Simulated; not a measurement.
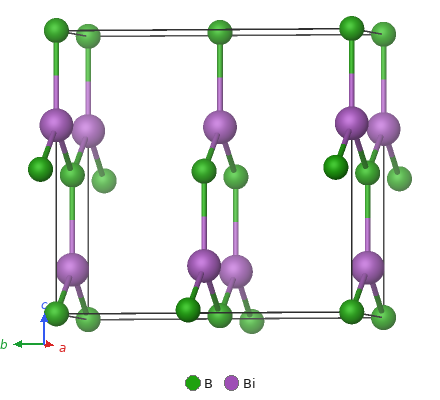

BiB (Fmm2, No. 42): the geometry given to an electronic-structure calculation, possibly off equilibrium; the starting structure was generated, so it need not be a known form of this composition.

```xyz
8
Lattice="3.9171 0.0000 0.0000 0.0000 7.0718 0.0000 0.0000 0.0000 6.6627" Properties=species:S:1:pos:R:3 pbc="T T T"
B     1.9585    0.0000    3.3350
Bi    1.9585    0.0000    1.1069
B     1.9585    3.5359    0.0037
Bi    1.9585    3.5359    4.4383
B     0.0000    0.0000    0.0037
Bi    0.0000    0.0000    4.4383
B     0.0000    3.5359    3.3350
Bi    0.0000    3.5359    1.1069
```

**What will a dark-field STEM-like image along [001] show? Simulated incoherent Z contrast: every atom adds Z^1.7 spread by a probe of 1.22 Å full width; channelling and multiple scattering are left out. The probe carries 15 % of its weight in a tail 2.5 times as wide. Shot noise was added.**

The columns repeat on a rectangular net of 1.96 × 3.54 Å (plane group p2mm). All columns are alike (Bi + B). The shortest distance between visible columns is 1.96 Å in projection. Along the beam the structure repeats every 6.66 Å (by the cell; the image doesn't show it).

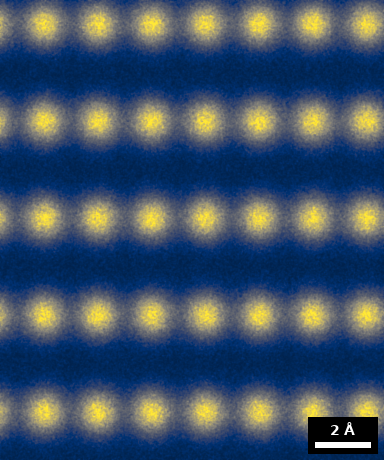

The simulated image.

Timing: a run of the PBE+D3(BJ) cell relaxation behind this (2 atoms in its input) was stopped at its time limit after 1.8 min of wall time on one thread (processor not recorded). The program was a development build.
